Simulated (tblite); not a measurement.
**Geometry relaxation, with input and output: C$_{7}$H$_{18}$SeSi (part 1 of 2)**

- system: C$_{7}$H$_{18}$SeSi (Me3Si(SeBu)), SMILES CCCC[Se][Si](C)(C)C
- method: GFN2-xTB geometry optimisation, gas phase (tblite 0.8.0)

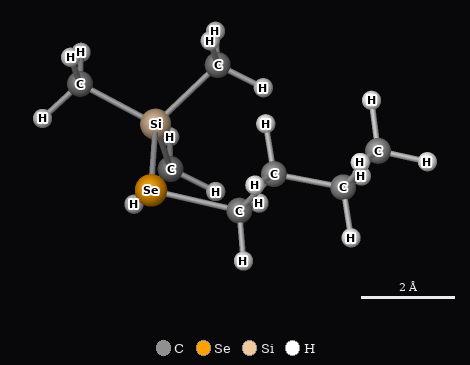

The structure as given in the input (ball-and-stick view, seen at a tilt).

Input:
```
{"job": {"xc": "GFN2-xTB", "basis": "xTB", "kind": "relax"}, "charge": 0, "multiplicity": 1}
C      3.932700     1.132400    -0.103000
C      2.992300    -0.072200    -0.113000
C      1.786300     0.155900     0.796700
C      0.850700    -1.049200     0.784500
Se    -0.724200    -0.702900     1.903200
Si    -2.105500    -0.199800     0.130900
C     -3.710800     0.461400     0.804900
C     -1.331900     1.102900    -0.969000
C     -2.444200    -1.745200    -0.858600
H      4.792900     0.935000    -0.754300
H      3.385900     2.028700    -0.486100
H      4.288200     1.335600     0.927900
H      2.658400    -0.271100    -1.135700
H      3.566800    -0.963900     0.255900
H      2.110200     0.366800     1.836500
H      1.216700     1.050100     0.443400
H      1.386700    -1.922900     1.234900
H      0.557000    -1.327900    -0.243300
H     -3.517100     1.379900     1.405300
H     -4.389700     0.698500    -0.025900
H     -4.182600    -0.301900     1.464100
H     -2.069000     1.388600    -1.756000
H     -0.420200     0.699700    -1.443700
H     -1.081500     1.983800    -0.370400
H     -2.886600    -2.510900    -0.193500
H     -1.517400    -2.126900    -1.296500
H     -3.163900    -1.498300    -1.671400
```

The first line tells a small driver script what to run in tblite; the rest is the geometry in Å.

Run on 1 CPU thread, shared host.

Command:
```bash
OMP_NUM_THREADS=1 python <driver script> task.json out
```

The program's output:
```
step      E/eV     max force
  0    -791.05472    1.236
  1    -791.19946    0.432
  2    -791.24403    0.291
  3    -791.26375    0.306
  4    -791.28387    0.239
  5    -791.29609    0.201
  6    -791.31072    0.308
  7    -791.31965    0.237
  8    -791.32371    0.145
  9    -791.32546    0.132
 10    -791.32698    0.089
 11    -791.32831    0.103
 12    -791.32945    0.101
 13    -791.33056    0.074
 14    -791.33182    0.067
 15    -791.33315    0.078
 16    -791.33446    0.098
 17    -791.33585    0.114
 18    -791.33736    0.091
 19    -791.33867    0.067
 20    -791.33941    0.044
 21    -791.33975    0.047
 22    -791.34000    0.050
 23    -791.34028    0.045
 24    -791.34057    0.039
 25    -791.34057    0.039
 26    -791.34070    0.026
 27    -791.34086    0.018
 28    -791.34091    0.020
 29    -791.34105    0.024
 30    -791.34118    0.028
 31    -791.34138    0.032
 32    -791.34158    0.033
 33    -791.34175    0.037
 34    -791.34192    0.036
 35    -791.34212    0.033
 36    -791.34235    0.033
 37    -791.34258    0.035
 38    -791.34278    0.046
 39    -791.34299    0.048
 40    -791.34323    0.038
 41    -791.34348    0.035
 42    -791.34370    0.030
 43    -791.34386    0.031
 44    -791.34401    0.034
 45    -791.34414    0.030
 46    -791.34426    0.025
 47    -791.34435    0.026
 48    -791.34443    0.026
 49    -791.34454    0.037
 50    -791.34468    0.044
 51    -791.34484    0.034
 52    -791.34498    0.021
 53    -791.34510    0.020
 54    -791.34520    0.030
 55    -791.34528    0.025
 56    -791.34533    0.012
 57    -791.34536    0.010
 58    -791.34540    0.021
 59    -791.34544    0.025
 60    -791.34548    0.018
 61    -791.34551    0.011
 62    -791.34554    0.014
 63    -791.34557    0.018
 64    -791.34561    0.018
 65    -791.34564    0.009
 66    -791.34566    0.011
 67    -791.34569    0.016
 68    -791.34574    0.025
 69    -791.34579    0.025
 70    -791.34585    0.014
 71    -791.34589    0.014
 72    -791.34593    0.016
 73    -791.34598    0.025
 74    -791.34604    0.023
 75    -791.34610    0.019
 76    -791.34615    0.020
 77    -791.34622    0.024
 78    -791.34632    0.038
 79    -791.34644    0.044
 80    -791.34657    0.034
 81    -791.34668    0.019
 82    -791.34674    0.015
 83    -791.34678    0.021
 84    -791.34682    0.021
 85    -791.34685    0.015
 86    -791.34687    0.010
 87    -791.34690    0.013
 88    -791.34693    0.020
 89    -791.34697    0.025
 90    -791.34702    0.023
 91    -791.34707    0.018
 92    -791.34712    0.019
 93    -791.34719    0.029
 94    -791.34728    0.041
 95    -791.34737    0.038
 96    -791.34744    0.020
 97    -791.34748    0.015
 98    -791.34750    0.014
 99    -791.34754    0.021
100    -791.34757    0.021
101    -791.34760    0.012
102    -791.34761    0.014
103    -791.34763    0.009
104    -791.34764    0.007
105    -791.34765    0.005
106    -791.34766    0.006
107    -791.34766    0.008
108    -791.34768    0.009
109    -791.34770    0.011
110    -791.34773    0.009
111    -791.34776    0.010
112    -791.34778    0.010
113    -791.34780    0.010
114    -791.34783    0.011
115    -791.34786    0.012
116    -791.34788    0.012
117    -791.34790    0.009
118    -791.34792    0.008
119    -791.34794    0.007
120    -791.34795    0.006
121    -791.34795    0.004
122    -791.34796    0.004
```

Trajectory as extended XYZ (Å, eV, eV/Å), 12 frames, from step=0 to step=122:
```
27
Properties=species:S:1:pos:R:3:forces:R:3 step=0 energy=-791.05472
C     3.9327    1.1324   -0.1030   -0.2150   0.4710  -0.0250
C     2.9923   -0.0722   -0.1130    0.5520  -0.3840   0.5440
C     1.7863    0.1559    0.7967   -0.3720   0.4510  -0.1190
C     0.8507   -1.0492    0.7845    0.8920  -0.5440   0.1630
Se   -0.7242   -0.7029    1.9032   -0.0780  -0.1410   0.0310
Si   -2.1055   -0.1998    0.1309    0.2420   0.0420   0.4550
C    -3.7108    0.4614    0.8049   -0.7880   0.3530   0.8850
C    -1.3319    1.1029   -0.9690    0.1260   0.4100  -0.8010
C    -2.4442   -1.7452   -0.8586   -0.5630  -0.6690  -0.5120
H     4.7929    0.9350   -0.7543   -0.2150   0.1730   0.2470
H     3.3859    2.0287   -0.4861    0.5430  -0.6240   0.3540
H     4.2882    1.3356    0.9279   -0.2030  -0.0670  -0.6980
H     2.6584   -0.2711   -1.1357    0.0350  -0.0330   0.1160
H     3.5668   -0.9639    0.2559   -0.5130   0.5790  -0.3560
H     2.1102    0.3668    1.8365   -0.1260  -0.1560  -0.5250
H     1.2167    1.0501    0.4434    0.4270  -0.5170   0.2240
H     1.3867   -1.9229    1.2349   -0.4590   0.5190  -0.2910
H     0.5570   -1.3279   -0.2433   -0.0160   0.1730   0.5030
H    -3.5171    1.3799    1.4053   -0.3980  -0.7100  -0.4380
H    -4.3897    0.6985   -0.0259    0.1720  -0.0410   0.5390
H    -4.1826   -0.3019    1.4641    0.1900   0.7420  -0.4690
H    -2.0690    1.3886   -1.7560    0.7980  -0.0900   0.5390
H    -0.4202    0.6997   -1.4437   -0.4760   0.4870   0.0950
H    -1.0815    1.9838   -0.3704    0.0260  -0.1200  -0.3980
H    -2.8866   -2.5109   -0.1935    0.2630   0.2810  -0.6190
H    -1.5174   -2.1269   -1.2965   -0.4150  -0.1290   0.0090
H    -3.1639   -1.4983   -1.6714    0.5710  -0.4550   0.5470
27
Properties=species:S:1:pos:R:3:forces:R:3 step=11 energy=-791.32831
C     3.9345    1.1373   -0.1078   -0.0040  -0.0260  -0.0030
C     3.0072   -0.0720   -0.1054   -0.0080   0.0000  -0.0010
C     1.7946    0.1553    0.7947    0.0250  -0.0090  -0.0100
C     0.8882   -1.0600    0.8132   -0.0270   0.0220   0.0370
Se   -0.7272   -0.7503    1.9197   -0.0160   0.0000  -0.1020
Si   -2.1172   -0.1941    0.1364   -0.0110  -0.0050  -0.0270
C    -3.7476    0.4788    0.8487    0.0450  -0.0200  -0.0340
C    -1.3108    1.1303   -0.9880   -0.0410  -0.0500   0.0450
C    -2.4529   -1.7822   -0.8787    0.0080   0.0700   0.0280
H     4.7961    0.9585   -0.7460    0.0100  -0.0020  -0.0070
H     3.4122    2.0183   -0.4740   -0.0080   0.0040  -0.0040
H     4.2884    1.3444    0.8992    0.0100   0.0030   0.0070
H     2.6674   -0.2759   -1.1253    0.0170   0.0080   0.0270
H     3.5505   -0.9533    0.2439    0.0250   0.0160  -0.0140
H     2.1259    0.3680    1.8140    0.0070   0.0070  -0.0160
H     1.2379    1.0251    0.4395   -0.0040  -0.0070   0.0150
H     1.3951   -1.9237    1.2430    0.0120  -0.0040   0.0280
H     0.5404   -1.3163   -0.1877    0.0320  -0.0220   0.0220
H    -3.5908    1.3805    1.4299    0.0100   0.0100   0.0200
H    -4.4220    0.7140    0.0333   -0.0650   0.0250   0.0220
H    -4.2302   -0.2518    1.4879    0.0000  -0.0110   0.0240
H    -2.0130    1.4179   -1.7637    0.0180   0.0340  -0.0300
H    -0.4121    0.7641   -1.4753   -0.0110   0.0010   0.0100
H    -1.0504    2.0235   -0.4274   -0.0050  -0.0120  -0.0040
H    -2.8853   -2.5563   -0.2516    0.0040   0.0060  -0.0110
H    -1.5476   -2.1855   -1.3238   -0.0140   0.0110   0.0100
H    -3.1510   -1.5682   -1.6810   -0.0100  -0.0480  -0.0330
27
Properties=species:S:1:pos:R:3:forces:R:3 step=22 energy=-791.34000
C     3.9413    1.1387   -0.1102    0.0070   0.0170   0.0010
C     3.0175   -0.0720   -0.1037    0.0030  -0.0090   0.0080
C     1.8073    0.1522    0.8002   -0.0220  -0.0010   0.0110
C     0.9025   -1.0652    0.8289   -0.0130  -0.0100   0.0030
Se   -0.7528   -0.7548    1.8743   -0.0100   0.0340  -0.0350
Si   -2.1576   -0.1850    0.0964    0.0160  -0.0070   0.0130
C    -3.7670    0.4850    0.8577   -0.0020   0.0000   0.0160
C    -1.3240    1.1382   -1.0010   -0.0010   0.0040  -0.0160
C    -2.4706   -1.7836   -0.9013   -0.0070  -0.0130  -0.0090
H     4.8012    0.9603   -0.7511    0.0040   0.0050  -0.0100
H     3.4148    2.0178   -0.4747    0.0010   0.0100  -0.0080
H     4.2996    1.3486    0.8949    0.0050  -0.0010   0.0070
H     2.6769   -0.2760   -1.1219   -0.0070  -0.0030  -0.0110
H     3.5711   -0.9484    0.2398   -0.0030  -0.0200   0.0170
H     2.1437    0.3753    1.8150   -0.0040  -0.0060   0.0110
H     1.2443    1.0172    0.4439    0.0040   0.0080  -0.0060
H     1.3993   -1.9155    1.2978   -0.0010   0.0150   0.0050
H     0.5881   -1.3508   -0.1751    0.0160  -0.0200   0.0030
H    -3.5802    1.3778    1.4464    0.0000  -0.0150   0.0050
H    -4.4846    0.7373    0.0835    0.0170  -0.0100   0.0090
H    -4.2219   -0.2533    1.5106    0.0090   0.0110   0.0060
H    -1.9924    1.4548   -1.7957   -0.0030  -0.0010   0.0090
H    -0.4198    0.7569   -1.4667   -0.0020   0.0160   0.0030
H    -1.0585    2.0175   -0.4205   -0.0020  -0.0080  -0.0150
H    -2.8881   -2.5530   -0.2579    0.0000  -0.0050  -0.0180
H    -1.5473   -2.1735   -1.3209   -0.0150  -0.0090  -0.0070
H    -3.1629   -1.6200   -1.7210    0.0070   0.0160   0.0090
27
Properties=species:S:1:pos:R:3:forces:R:3 step=33 energy=-791.34175
C     3.9430    1.1382   -0.1098   -0.0050   0.0070  -0.0010
C     3.0189   -0.0726   -0.0993    0.0020  -0.0070  -0.0010
C     1.8059    0.1536    0.8001    0.0000  -0.0020   0.0080
C     0.9022   -1.0646    0.8306    0.0080  -0.0060   0.0070
Se   -0.7517   -0.7361    1.8662   -0.0180  -0.0070   0.0320
Si   -2.1550   -0.1873    0.0907    0.0000   0.0040   0.0170
C    -3.7601    0.4806    0.8647    0.0020  -0.0010   0.0000
C    -1.3276    1.1396   -1.0072   -0.0030   0.0020  -0.0110
C    -2.4736   -1.7846   -0.9076   -0.0070  -0.0040  -0.0120
H     4.8008    0.9603   -0.7543   -0.0040   0.0030   0.0030
H     3.4134    2.0154   -0.4743    0.0080   0.0160  -0.0040
H     4.3040    1.3495    0.8942    0.0040   0.0000  -0.0030
H     2.6786   -0.2798   -1.1171    0.0030  -0.0050  -0.0120
H     3.5712   -0.9486    0.2480   -0.0050  -0.0120   0.0140
H     2.1373    0.3752    1.8169    0.0090   0.0060   0.0090
H     1.2442    1.0200    0.4439    0.0070  -0.0090  -0.0190
H     1.3971   -1.9073    1.3142    0.0060  -0.0030   0.0080
H     0.5961   -1.3667   -0.1712    0.0080   0.0090   0.0030
H    -3.5716    1.3731    1.4534    0.0070  -0.0100  -0.0110
H    -4.4789    0.7315    0.0914   -0.0040  -0.0010   0.0220
H    -4.2125   -0.2561    1.5214    0.0140   0.0000  -0.0110
H    -1.9990    1.4543   -1.7994   -0.0060   0.0070  -0.0060
H    -0.4216    0.7652   -1.4744   -0.0010  -0.0020  -0.0040
H    -1.0640    2.0189   -0.4262   -0.0100  -0.0010  -0.0050
H    -2.8953   -2.5573   -0.2714   -0.0120   0.0090   0.0060
H    -1.5556   -2.1807   -1.3322    0.0040   0.0090  -0.0130
H    -3.1661   -1.6073   -1.7236   -0.0060  -0.0020  -0.0160
27
Properties=species:S:1:pos:R:3:forces:R:3 step=44 energy=-791.34401
C     3.9449    1.1364   -0.1094   -0.0050  -0.0040  -0.0010
C     3.0234   -0.0771   -0.0888    0.0060  -0.0100  -0.0060
C     1.8071    0.1564    0.8044    0.0110   0.0090   0.0010
C     0.9082   -1.0641    0.8542    0.0000  -0.0010  -0.0090
Se   -0.7545   -0.7259    1.8704   -0.0250  -0.0070   0.0070
Si   -2.1468   -0.1911    0.0804    0.0050  -0.0070  -0.0130
C    -3.7422    0.4689    0.8757    0.0080  -0.0020   0.0010
C    -1.3403    1.1426   -1.0250   -0.0030  -0.0040   0.0030
C    -2.4852   -1.7770   -0.9311    0.0000   0.0060   0.0030
H     4.7977    0.9585   -0.7603    0.0030  -0.0020   0.0100
H     3.4137    2.0137   -0.4721   -0.0090   0.0000  -0.0070
H     4.3123    1.3512    0.8914    0.0100  -0.0030   0.0000
H     2.6883   -0.2973   -1.1057   -0.0040   0.0000  -0.0060
H     3.5747   -0.9486    0.2711    0.0130  -0.0040   0.0090
H     2.1366    0.3972    1.8173    0.0010   0.0160   0.0120
H     1.2437    1.0128    0.4284   -0.0100   0.0040   0.0010
H     1.4017   -1.8984    1.3532    0.0150   0.0000   0.0070
H     0.6056   -1.3804   -0.1435    0.0120  -0.0180  -0.0260
H    -3.5412    1.3593    1.4621   -0.0130   0.0140   0.0130
H    -4.4786    0.7193    0.1201   -0.0120   0.0020   0.0030
H    -4.1746   -0.2727    1.5392   -0.0130  -0.0020   0.0130
H    -2.0226    1.4480   -1.8117   -0.0040   0.0040  -0.0050
H    -0.4334    0.7800   -1.4995    0.0040  -0.0020   0.0020
H    -1.0860    2.0252   -0.4455    0.0050   0.0080  -0.0070
H    -2.9182   -2.5475   -0.3001    0.0000  -0.0040   0.0010
H    -1.5755   -2.1822   -1.3649    0.0040   0.0070   0.0010
H    -3.1785   -1.5808   -1.7425    0.0000   0.0000  -0.0070
```

Time and hardware: the GFN2-xTB geometry optimisation behind this (27 atoms in its input) took 1.4 s of wall time on one thread of Arm Neoverse V1. The machine was shared, so the time is rough.
